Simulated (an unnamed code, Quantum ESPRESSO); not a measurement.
# Al(111), 5 layers against a metal electrode: the electrode's level over the Fermi level at a withheld member of a series

**Set-up.** Quantum ESPRESSO 7.5, PBE, GBRV ultrasoft. The slab is relaxed neutral, then held. ESM with bc3: vacuum below and a metal electrode about 6 Å above the top atoms. Cold smearing of 0.02 Ry. Charges are set per cell from the starting area. The slabs take the lattice constants of the bulk relaxed by the same program. The series steps the charge of the slab (positive: electrons removed).

```
charge of the slab  electrode's level over the Fermi level (eV)
     1 ×10¹³ e/cm²                                        4.874
     2 ×10¹³ e/cm²                                        5.652
   4.5 ×10¹³ e/cm²                                        7.630
     6 ×10¹³ e/cm²                                        8.832
     7 ×10¹³ e/cm²                                        9.641
     8 ×10¹³ e/cm²                                       10.454
```

To predict: What is the electrode's level over the Fermi level at 3 ×10¹³ e/cm²?

**Worked estimate.** The rows at 2 ×10¹³ e/cm² and 4.5 ×10¹³ e/cm² give a slope of (7.630 − (5.652))/(4.5 − (2)) = 0.7912, so a straight line gives 6.443 eV. A parabola through these and the row at 1 ×10¹³ e/cm² gives 6.438 eV.

What the calculation gave: 6.439 eV. The line misses by +0.004 and the parabola by −0.001 eV. Both misses are under 5 % of the step from the nearer row.

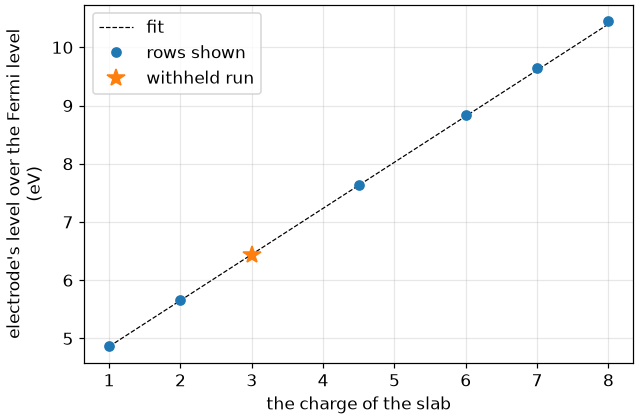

The rows shown, the fit and the withheld run.

Caveats: Vacuum fills the gap; ions don't answer the charge; added electrons can spill towards the electrode at the most negative charges. Members without a usable value, or on the other side of zero field or charge, are not listed.

Wall times in the study that this comes from, which may hold more runs than are used here (Quantum ESPRESSO's pw.x, SCF, PBE, Al, 5 atoms, k-mesh 12×12×1, cutoff 40 Ry): 10 runs, 62 s to 1.7 min each, on 2 MPI ranks of Arm Neoverse V1, shared host.

[Logs are printed without paths, hosts, clocks, repeated set-up lines and the standing remarks that a program may print on its own settings, such as how far it seeks lower states.]
